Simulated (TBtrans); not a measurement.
# 17 atomic layers of Ge(001), Ge-terminated, between Pt(100) leads: one junction, two ways to compute it

The conductance of 17 atomic layers of Ge(001), Ge-terminated, between Pt(100) leads, counted for one cell of the surface net, at zero bias, for electrons of each energy, on one geometry (PBE, SIESTA), by DZP basis; SZP basis. SZ, SZP and DZP are atomic-orbital bases of growing size. To fit on one net, parts of the stack are strained in the plane by up to 2.5 %. Spin–orbit coupling is left out. Both spins are treated alike.

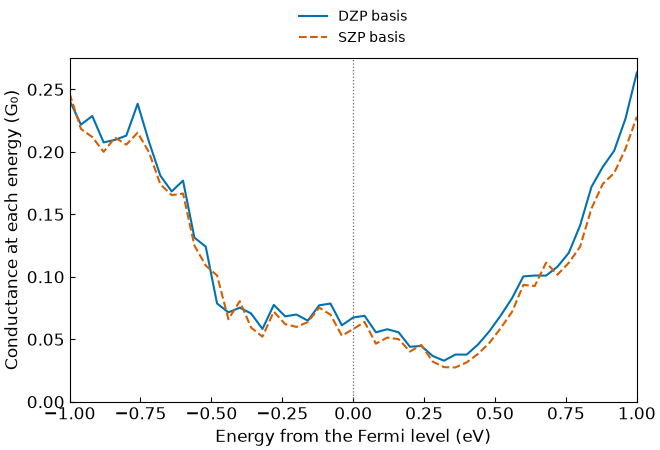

| run | conductance at the Fermi level (G₀ = 2e²/h) |
| --- | --- |
| DZP basis | 0.0674 |
| SZP basis | 0.0581 |

At the Fermi level the conductances lie within 16 % of each other. Over the whole window the curves differ from the first one by 0.01 (root mean square). The largest difference from the first one anywhere in the window is 0.035 G₀. Peaks and dips narrower than the step between energies can be missed or misdrawn. PBE makes the gap of a semiconductor too small, which as a rule lets too much through.

Measured cost of this study's runs, whether or not they are used above (TBtrans, transmission, PBE, Ge17Pt26, 43 atoms, k-mesh 8×8×2, transverse mesh 14×14), all on 4 MPI ranks of Intel Xeon Platinum 8259CL at 2.50GHz (Skylake/Cascade Lake), shared host:

| basis | wall time |
| --- | --- |
| DZP | 9.5 min |
| SZP | 4.1 min |

Each time is that of one step. Some steps read the files of earlier runs, which need not all be listed here.
